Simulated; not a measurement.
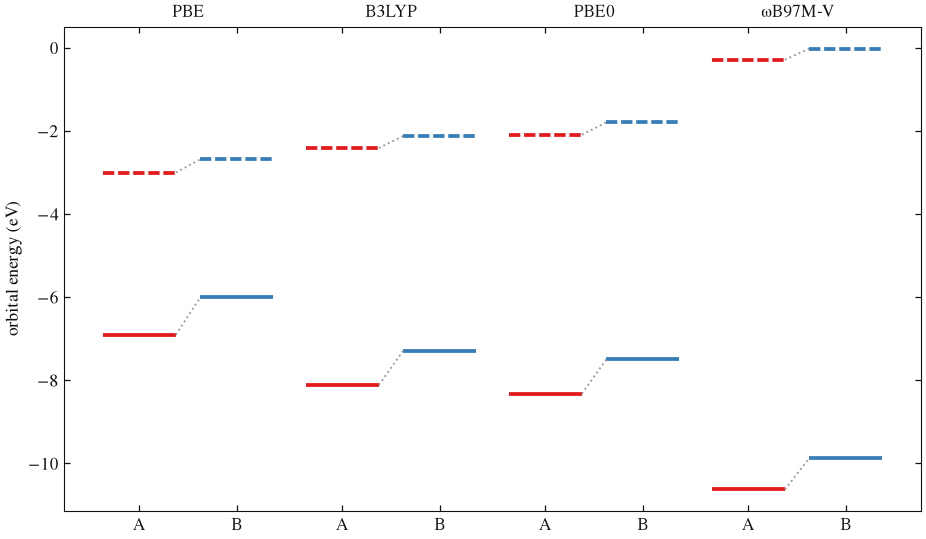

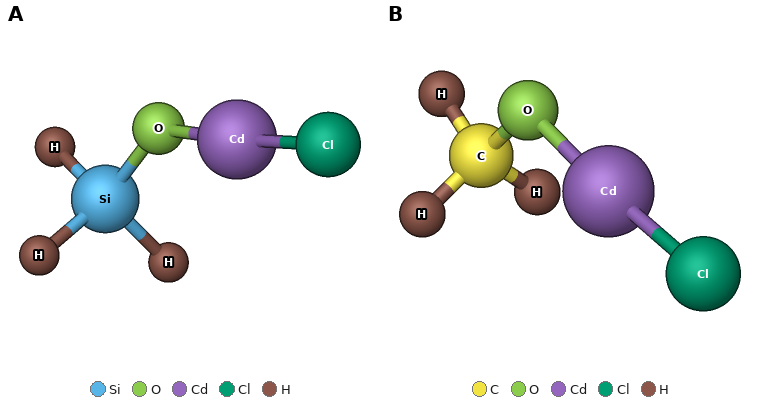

One change: A, CdSiH₃OCl (SMILES [SiH3][O][Cd][Cl]), becomes B, CH₃CdClO (SMILES C[O][Cd][Cl]). SiH₃ on O is replaced by CH₃. HOMO (solid) and LUMO (dashed) computed in def2-TZVPP at PBE0-D4/def2-TZVP geometries, both minima by their frequencies, gas phase.

**What does the change do to HOMO and LUMO?**

PBE: the HOMO rises by 0.90 eV, the LUMO rises by 0.32 eV, and the separation goes from 3.90 to 3.32 eV. B3LYP: the HOMO rises by 0.83 eV, the LUMO rises by 0.29 eV, and the separation goes from 5.70 to 5.16 eV. PBE0: the HOMO rises by 0.82 eV, the LUMO rises by 0.30 eV, and the separation goes from 6.23 to 5.70 eV. ωB97M-V: the HOMO rises by 0.76 eV, the LUMO rises by 0.27 eV, and the separation goes from 10.34 to 9.85 eV.

**Do the functionals agree on the effect?**

They agree on the direction for both levels; the HOMO shift lies between 0.76 and 0.90 eV and the LUMO shift between 0.27 and 0.32 eV, while the separations themselves differ by up to 6.5 eV between functionals.

Known limits of this run: core potentials past krypton; one conformer of each flexible molecule.
